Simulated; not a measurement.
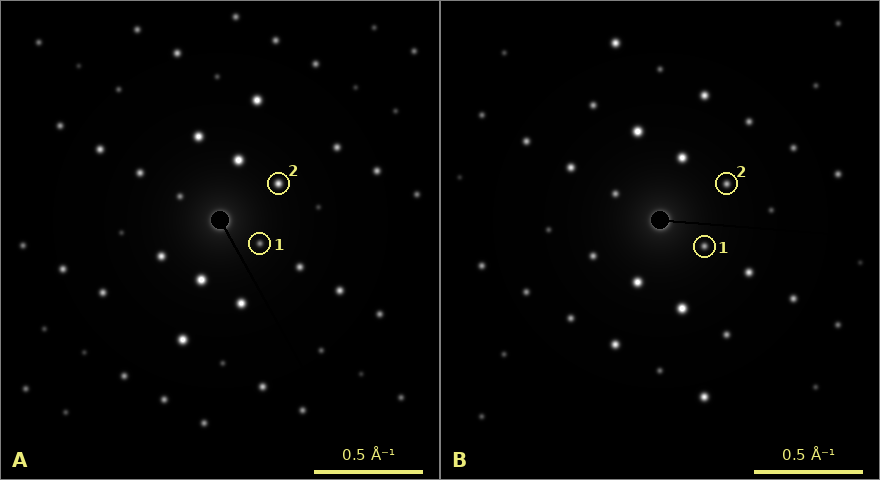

Kinematic electron diffraction patterns (200 kV, B = 0.5 Å², same scale) along [101] of the run's own cell, for the start and the end of one relaxation of Ba2PdPt2F2 with DFT, PAW plane waves, pbe. k mesh 6×6×6. The start is a generated model structure, and the relaxation ends in the nearest stationary point of its symmetry, not necessarily the ground state. Spot 1 is 0 -1 0 and spot 2 is 1 -1 -1 in both.

Start structure:

```
CELL_PARAMETERS angstrom
0.00000 4.35711 0.00000
4.35711 0.00000 0.00000
2.17856 2.17856 -7.39161
ATOMIC_POSITIONS crystal
F 0.75000 0.25000 0.50000
F 0.25000 0.75000 0.50000
Ba 0.36520 0.36520 0.26960
Ba 0.63480 0.63480 0.73040
Pt 0.50000 0.00000 0.00000
Pt 0.00000 0.50000 0.00000
Pd 0.00000 0.00000 0.00000
```

> Which pattern belongs to the start structure, and which to the relaxed one?

B is the start: its cell gives d(1) = 4.179 Å, d(2) = 2.844 Å and an angle of 58.8°. A is the relaxed structure, with d(1) = 4.655 Å (+11.4 %), d(2) = 3.134 Å (+10.2 %) and 62.3°.

> Name reflections whose intensity changes strongly on relaxation.

1 2 -1 fades out of sight; 3 -1 -3, 1 3 -1 come into sight; 1 -1 -1 goes from 13 to 35 % of the strongest spot; 2 2 -2 goes from 44 to 18 % of the strongest spot; 2 -2 -2 goes from 6.9 to 16 % of the strongest spot.

> What did the relaxation do to the structure and the energy?

The volume changed by +24.7 % to 25.00 Å³ an atom; with the mean shift removed, the atoms moved by up to 0.37 Å relative to the cell (Ba most); the space group stayed I4/mmm (No. 139); the free energy fell by 790 meV an atom. Relaxed cell: a = 4.916 Å, b = 4.916 Å, c = 8.031 Å, α = 72.18°, β = 72.18°, γ = 90.00°.

The run behind this (7 atoms in its input) took 4.4 min of wall time on 2 threads of Arm Neoverse N1, with a peak memory of 0.61 GiB. Command: `dft run input.yaml --threads 2 --pin off --max-ram 2560MiB --backend cpu --events-out ev --progress --plain --runs-dir out`. The host was shared, and the program was a development build.
